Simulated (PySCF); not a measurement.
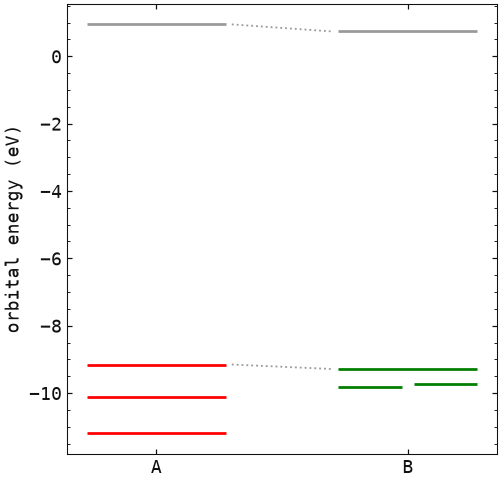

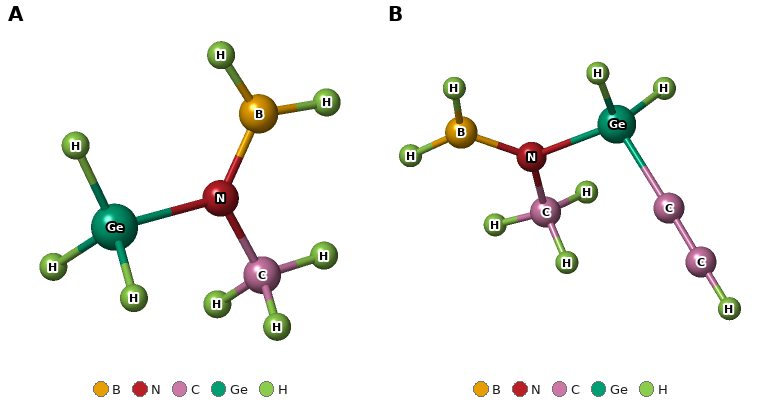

Related molecules: A is CH₈BGeN, SMILES B[N](C)[GeH3], singlet; B is C₃H₈BGeN, SMILES B[N](C)[GeH2][C]#C, singlet. Frontier orbital energies, CAM-B3LYP/def2-SVPD with PySCF 2.14.0, at a GFN2-xTB geometry (no frequency check); drawn are at most three filled levels and, in grey, the LUMO with any level within 0.03 eV of it; dotted lines join the HOMOs and the LUMOs.

Question: What does the change do to the frontier levels?

Answer: From A to B the HOMO falls by 0.13 eV and the LUMO falls by 0.21 eV, so the separation goes from 10.10 to 10.03 eV.

Caveats, for all or some of the runs: empty levels above zero depend strongly on the basis; one conformer of a flexible molecule; the tight-binding geometry is rougher than a DFT one and adds to the error.

Cost: of two timed runs behind this (TDDFT CAM-B3LYP/def2-SVPD; inputs of 12 to 14 atoms), the shorter took 23 s of wall time and the longer 45 s, on one thread of Intel Xeon Platinum 8259CL. The hosts were shared, so the times are rough.
